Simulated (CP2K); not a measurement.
**C8H10O (3,5-Dimethylphenol): an attempt with CP2K**

Aim: energy and gradient of C8H10O (3,5-Dimethylphenol).

The results are computed with CP2K 2026.2.

7 further runs of the same task are left out: 7 that didn't finish.

### Step 1. Starting point

C8H10O has 19 atoms, charge 0, and is taken as a singlet. As SMILES, `Cc1cc(C)cc(O)c1`. The coordinates come from a GFN2-xTB relaxation. This is one conformer, not always the lowest.

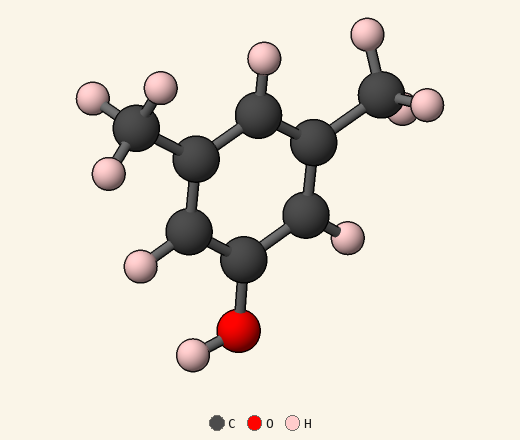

Viewed from a chosen angle; carbon dark grey, oxygen red, hydrogen pink.

### Step 2. The input as written

The input, molecule.xyz:

```xyz
19

C      2.240930    -1.296400    -0.742240
C      0.977050    -0.687500    -0.213240
C      0.406790     0.412000    -0.837210
C     -0.750640     1.000440    -0.343110
C     -1.367160     2.173080    -1.044220
C     -1.342980     0.475090     0.793440
C     -0.783000    -0.626080     1.429370
O     -1.401050    -1.107890     2.545390
C      0.374100    -1.203190     0.925610
H      2.293790    -2.355890    -0.502200
H      3.105740    -0.805360    -0.294760
H      2.306930    -1.175140    -1.820810
H      0.872000     0.818330    -1.723900
H     -0.608200     2.767230    -1.547780
H     -2.076150     1.824700    -1.795990
H     -1.904870     2.805400    -0.342180
H     -2.242270     0.906440     1.203510
H     -0.909250    -1.864750     2.885240
H      0.808230    -2.060510     1.425080
```

The input, molecule.inp:

```
&GLOBAL
    PROJECT_NAME molecule
    RUN_TYPE FREQ
    PRINT_LEVEL MEDIUM
&END GLOBAL

&FORCE_EVAL
    METHOD QUICKSTEP
    &DFT
        CHARGE 0
        MULTIPLICITY 1
        &QS
            METHOD DFTB
            EPS_DEFAULT 1.0E-10
            &DFTB
                SELF_CONSISTENT T
                DIAGONAL_DFTB3 T
                HB_SR_GAMMA T
                &PARAMETER
                    PARAM_FILE_PATH DFTB/scc
                    PARAM_FILE_NAME scc_parameter
                    UFF_FORCE_FIELD uff_table
                &END PARAMETER
            &END DFTB
        &END QS
        &POISSON
            PERIODIC NONE
            POISSON_SOLVER ANALYTIC
        &END POISSON
        &SCF
            SCF_GUESS ATOMIC
            EPS_SCF 1.0E-06
            MAX_SCF 150
            ADDED_MOS 2
            &DIAGONALIZATION
                ALGORITHM STANDARD
            &END DIAGONALIZATION
            &MIXING
                METHOD BROYDEN_MIXING
                ALPHA 0.2
                NBUFFER 8
            &END MIXING
            &SMEAR ON
                METHOD FERMI_DIRAC
                ELECTRONIC_TEMPERATURE [K] 300
            &END SMEAR
        &END SCF
        &PRINT
            &MOMENTS
                PERIODIC F
                REFERENCE COM
                MAX_MOMENT 1
            &END MOMENTS
            &MO ON
                ENERGIES T
                OCCUPATION_NUMBERS T
                NDIGITS 6
                &EACH
                    QS_SCF 0
                &END EACH
                ADD_LAST NUMERIC
            &END MO
            &HIRSHFELD OFF
            &END HIRSHFELD
        &END PRINT
    &END DFT
    &SUBSYS
        &CELL
            ABC [angstrom] 15.3 15.2 14.7
            PERIODIC NONE
        &END CELL
        &TOPOLOGY
            COORD_FILE_NAME molecule.xyz
            COORD_FILE_FORMAT XYZ
            &CENTER_COORDINATES
            &END CENTER_COORDINATES
        &END TOPOLOGY
        &KIND C
            DFTB3_PARAM -0.1492
        &END KIND
        &KIND O
            DFTB3_PARAM -0.1575
        &END KIND
        &KIND H
            DFTB3_PARAM -0.1857
        &END KIND
    &END SUBSYS
    &PRINT
        &FORCES ON
        &END FORCES
    &END PRINT
&END FORCE_EVAL
```

Started as:

```console
$ OMP_NUM_THREADS=1 cp2k.psmp molecule.inp > molecule.out
```

What it wrote:

```text
*******************************************************************************
 *   ___                                                                       *
 *  /   \                                                                      *
 * [ABORT]                                                                     *
 *  \___/                   invalid value for enumeration:FREQ                 *
 *    |                                                                        *
 *  O/|                                                                        *
 * /| |                                                                        *
 * / \                                     input/input_enumeration_types.F:215 *
 *******************************************************************************

 ===== Routine Calling Stack =====

            4 val_create_parsing
            3 section_vals_parse
            2 section_vals_parse
            1 read_input
```

Wall time 0.87 s (1 thread of Intel Xeon 6975P-C (Granite Rapids), shared host); peak memory 0.16 GiB.

### Step 3. Reading the log

The input was rejected.

The telling line is `\___/                   invalid value for enumeration:FREQ`. Cause: unknown run type.
